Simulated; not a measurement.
# Cl2FGeHO: molecular dynamics

Purpose: to follow the molecule's vibrations and see whether its bonds hold. The start is relaxed first. Runs: 150 steps of 0.5 fs under a Langevin thermostat at 500 K; 150 steps of 0.25 fs at constant energy, with velocities drawn for 400 K. SMILES of the start: [OH][Ge]([F])([Cl])[Cl].

Method: RHF/def2-SVP.

## (1) The starting structure

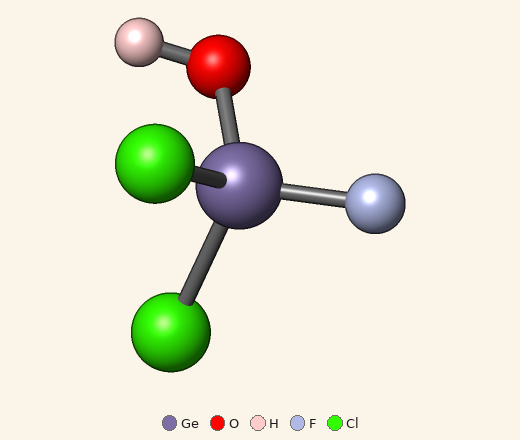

Start, viewed from a free direction; germanium purple, oxygen red, hydrogen pink, fluorine light blue, chlorine green.

As a file:

```xyz
6

Ge    0.0000    0.0000    0.0000
O     0.0000    0.0000    1.7700
H    -0.9095   -0.2814    2.1071
F     1.5842    0.0000   -0.5594
Cl   -1.0456    1.8115   -0.7393
Cl   -1.0456   -1.8115   -0.7393
```

## (2) Relaxing the start

input.yaml reads:

```yaml
crystal:
  periodic: [false, false, false]
  atoms:
    - { symbol: Ge, position_ang: [0.0, 0.0, 0.0] }
    - { symbol: O, position_ang: [0.0, 0.0, 1.77] }
    - { symbol: H, position_ang: [-0.9095, -0.2814, 2.1071] }
    - { symbol: F, position_ang: [1.5842, 0.0, -0.5594] }
    - { symbol: Cl, position_ang: [-1.0456, 1.8115, -0.7393] }
    - { symbol: Cl, position_ang: [-1.0456, -1.8115, -0.7393] }
basis:
  gaussian: { orbitals: def2-SVP }
hamiltonian:
  xc: hf
relax:
  f_tol: 0.02
  max_steps: 40
```

Started as:

```bash
> dft run input.yaml --threads 1 --pin off --max-ram 2048MiB --backend cpu --events-out ev --progress --plain --runs-dir out
```

What it wrote, cut to the lines that bear on the results:

```text
Warning: RAYON_NUM_THREADS=1 ignored (pool sized by the plan → 1); use --threads N
[...]
Functional definition: HF
[...]
1002 factors; integrals over basis functions are off by at most 3.0e-4 eV
[...]
mean field -86224.63649188 eV, -3168.6969459187 hartree, gradient 2.6e-5 eV, S^2 0.000000; 0 other end points of the search recorded, 0 dependent functions left out
[...]
reference -86224.63649188 eV, -3168.6969459187 hartree; 42, 42 occupied and 59, 59 virtual orbitals, 1002 factors
relax step   1: F+E_penalty+E_count = -86224.63649188 eV  Δ(F+E_penalty+E_count) = +0.000e0 eV  max|allowed force component| = 2.759e0 eV/Å  Δτ_max = 0.0000 Å  (35 SCF iters, accepted)
[...]
relax step   5: F+E_penalty+E_count = -86224.98825414 eV  Δ(F+E_penalty+E_count) = -3.748e-3 eV  max|allowed force component| = 1.417e-1 eV/Å  Δτ_max = 0.0289 Å  (34 SCF iters, accepted)
[...]
relax step   6: F+E_penalty+E_count = -86224.98889860 eV  Δ(F+E_penalty+E_count) = -6.445e-4 eV  max|allowed force component| = 3.166e-3 eV/Å  Δτ_max = 0.0062 Å  (36 SCF iters, accepted)
1002 factors; integrals over basis functions are off by at most 4.2e-4 eV
mean field -86224.98889860 eV, -3168.7098966269 hartree, gradient 3.5e-5 eV, S^2 0.000000; 1 other end points of the search recorded, 0 dependent functions left out
[...]
reference -86224.98889860 eV, -3168.7098966269 hartree; 42, 42 occupied and 59, 59 virtual orbitals, 1002 factors
Total energy: -86224.98889860 eV, -3168.7098966269 hartree
Atom 0 at    -0.076342    -0.002843    -0.003803 Å, force     0.001865    -0.001390     0.000862 eV/Å
Atom 1 at    -0.038792    -0.018810     1.715997 Å, force     0.002700    -0.000869    -0.000916 eV/Å
Atom 2 at    -0.818048    -0.266952     2.191512 Å, force    -0.003166     0.001771     0.000903 eV/Å
Atom 3 at     1.541739     0.005437    -0.504913 Å, force     0.001310     0.000538    -0.000377 eV/Å
Atom 4 at    -1.006458     1.736440    -0.774968 Å, force    -0.001697     0.002639     0.000461 eV/Å
Atom 5 at    -1.018599    -1.734671    -0.784725 Å, force    -0.001012    -0.002689    -0.000933 eV/Å
Dipole moment:    -0.470825    -0.089065     0.273708 e Å
```

It took 19 s on 1 thread of Arm Neoverse V2, shared host; peak memory 0.22 GiB.

The steps of the relaxation:

| step | energy from step 1 (eV) | largest force component (eV/Å) |
| --- | --- | --- |
| 1 | 0.0000 | 2.7585 |
| 2 | -0.3150 | 0.8525 |
| 3 | -0.3374 | 0.3614 |
| 4 | -0.3480 | 0.3347 |
| 5 | -0.3518 | 0.1417 |
| 6 | -0.3524 | 0.0032 |

Step 1 is the start.

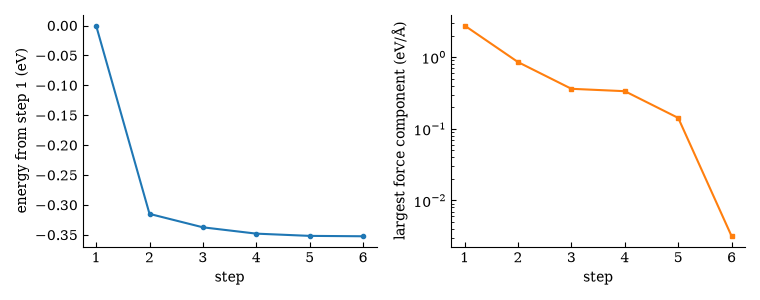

How energy and force went from step to step.

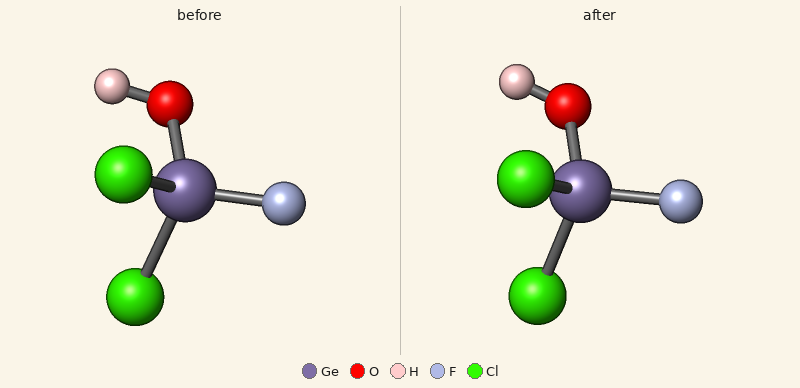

The structure before (left) and after (right), drawn at the same scale.

After: Bond lengths: Ge1–O2 1.720 Å, O2–H3 0.946 Å, Ge1–F4 1.694 Å, Ge1–Cl5 2.118 Å, Ge1–Cl6 2.121 Å. Angles: Ge1–O2–H3 119.1°, O2–Ge1–F4 106.0°, O2–Ge1–Cl5 112.4°, O2–Ge1–Cl6 111.7°, F4–Ge1–Cl5 107.9°, F4–Ge1–Cl6 108.6°, Cl5–Ge1–Cl6 110.0°.

## (3) Run 1

150 steps of 0.5 fs under a Langevin thermostat at 500 K, from the relaxed start.

input.yaml reads:

```yaml
crystal:
  periodic: [false, false, false]
  atoms:
    - { symbol: Ge, position_ang: [-0.076342, -0.002843, -0.003803] }
    - { symbol: O, position_ang: [-0.038792, -0.01881, 1.715997] }
    - { symbol: H, position_ang: [-0.818048, -0.266952, 2.191512] }
    - { symbol: F, position_ang: [1.541739, 0.005437, -0.504913] }
    - { symbol: Cl, position_ang: [-1.006458, 1.73644, -0.774968] }
    - { symbol: Cl, position_ang: [-1.018599, -1.734671, -0.784725] }
basis:
  gaussian: { orbitals: def2-SVP }
hamiltonian:
  xc: hf
md:
  timestep: 0.5
  n_steps: 150
  ensemble: nvt_langevin
  temperature: 500.0
  initial_velocities: maxwell_boltzmann
  seed: 980174
  friction: 0.05
```

Started as:

```bash
> dft run input.yaml --threads 1 --pin off --max-ram 2048MiB --backend cpu --events-out ev --progress --plain --runs-dir out
```

What it wrote, cut to the lines that bear on the results:

```text
Warning: RAYON_NUM_THREADS=1 ignored (pool sized by the plan → 1); use --threads N
[...]
[... 1 set-up line as earlier in the session ...]
[...]
1003 factors; integrals over basis functions are off by at most 2.1e-4 eV
[...]
mean field -86224.98890824 eV, -3168.7098969811 hartree, gradient 1.6e-5 eV, S^2 0.000000; 0 other end points of the search recorded, 0 dependent functions left out
[...]
reference -86224.98890824 eV, -3168.7098969811 hartree; 42, 42 occupied and 59, 59 virtual orbitals, 1003 factors
md step     0: t =     0.00 fs  T =   416.7 K  F+E_penalty+E_count = -86224.98890824 eV  E_kin = 0.323150 eV  (34 SCF iters)
[...]
md step    19: t =     9.50 fs  T =   271.4 K  F+E_penalty+E_count = -86224.93220348 eV  E_kin = 0.210500 eV  (27 SCF iters)
[...]
md step    38: t =    19.00 fs  T =   226.2 K  F+E_penalty+E_count = -86224.88515352 eV  E_kin = 0.175396 eV  (35 SCF iters)
[...]
md step    57: t =    28.50 fs  T =   186.0 K  F+E_penalty+E_count = -86224.89244322 eV  E_kin = 0.144255 eV  (28 SCF iters)
[...]
md step    74: t =    37.00 fs  T =   379.7 K  F+E_penalty+E_count = -86224.95160823 eV  E_kin = 0.294479 eV  (36 SCF iters)
md step    75: t =    37.50 fs  T =   321.9 K  F+E_penalty+E_count = -86224.94843423 eV  E_kin = 0.249647 eV  (36 SCF iters)
```

## (4) The output, continued: dynamics from the start

The log, continued, cut to the lines that bear on the results:

```text
md step    76: t =    38.00 fs  T =   360.5 K  F+E_penalty+E_count = -86224.94473908 eV  E_kin = 0.279562 eV  (35 SCF iters)
[...]
md step    94: t =    47.00 fs  T =   265.5 K  F+E_penalty+E_count = -86224.81478238 eV  E_kin = 0.205905 eV  (35 SCF iters)
[...]
md step   112: t =    56.00 fs  T =   569.5 K  F+E_penalty+E_count = -86224.81536396 eV  E_kin = 0.441707 eV  (36 SCF iters)
[...]
md step   130: t =    65.00 fs  T =   662.5 K  F+E_penalty+E_count = -86224.71280432 eV  E_kin = 0.513783 eV  (37 SCF iters)
[...]
md step   148: t =    74.00 fs  T =   944.1 K  F+E_penalty+E_count = -86224.61891623 eV  E_kin = 0.732234 eV  (36 SCF iters)
[...]
md step   149: t =    74.50 fs  T =   883.1 K  F+E_penalty+E_count = -86224.62570452 eV  E_kin = 0.684898 eV  (36 SCF iters)
[...]
md step   150: t =    75.00 fs  T =  1066.0 K  F+E_penalty+E_count = -86224.60449027 eV  E_kin = 0.826731 eV  (36 SCF iters)
Total energy: -86224.60449027 eV, -3168.6957698815 hartree
Atom 0 at    -0.064737    -0.032184     0.077535 Å, force     0.769094     1.658079    -1.268188 eV/Å
Atom 1 at     0.039971    -0.217660     1.789881 Å, force    -0.026988     2.156289    -1.189771 eV/Å
Atom 2 at    -0.037101    -1.052407     2.161249 Å, force    -0.199805    -1.871870     0.761491 eV/Å
Atom 3 at     1.600896     0.117408    -0.496850 Å, force    -2.087838    -0.041044     0.596455 eV/Å
Atom 4 at    -1.258844     1.768207    -0.639480 Å, force     1.450096    -1.812766     1.009814 eV/Å
Atom 5 at    -0.944269    -1.697532    -0.887961 Å, force     0.095441    -0.088688     0.090199 eV/Å
Dipole moment:    -0.213597    -0.419509     0.322595 e Å
```

Run time: 6.1 min. Hardware: 1 thread of Arm Neoverse V2, shared host; peak memory 0.22 GiB.

## (5) Frames and traces

The trajectory, every 8 steps (energies from step 0):

| time (fs) | T (K) | potential energy change (meV/atom) |
| --- | --- | --- |
| 0.0 | 417 | 0.0 |
| 4.0 | 288 | 3.3 |
| 8.0 | 264 | 9.0 |
| 12.0 | 277 | 11.9 |
| 16.0 | 254 | 15.0 |
| 20.0 | 241 | 18.8 |
| 24.0 | 224 | 21.9 |
| 28.0 | 254 | 16.7 |
| 32.0 | 425 | 9.3 |
| 36.0 | 369 | 5.4 |
| 40.0 | 308 | 12.9 |
| 44.0 | 281 | 25.4 |
| 48.0 | 253 | 28.7 |
| 52.0 | 275 | 28.9 |
| 56.0 | 570 | 28.9 |
| 60.0 | 450 | 31.7 |
| 64.0 | 459 | 47.1 |
| 68.0 | 460 | 68.4 |
| 72.0 | 440 | 82.4 |
| 75.0 | 1066 | 64.1 |

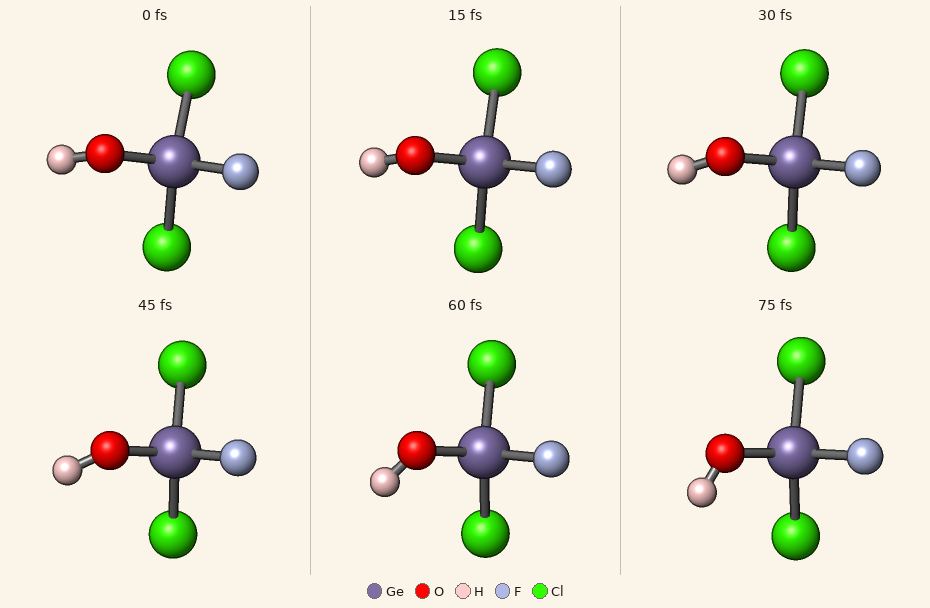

The system at six times, viewed from a chosen angle. Sticks join atoms within a bonding distance in each frame.

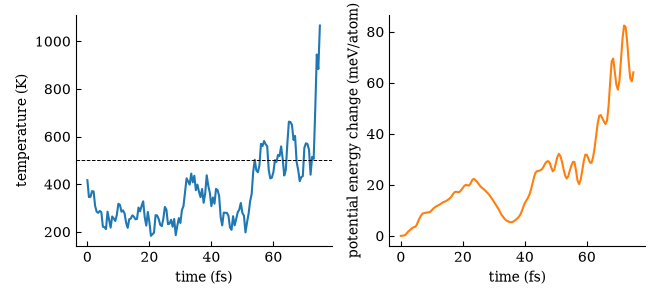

Traces against time; each panel has its own scale. The dashed line is the set temperature.

[end of part 1 of 2]
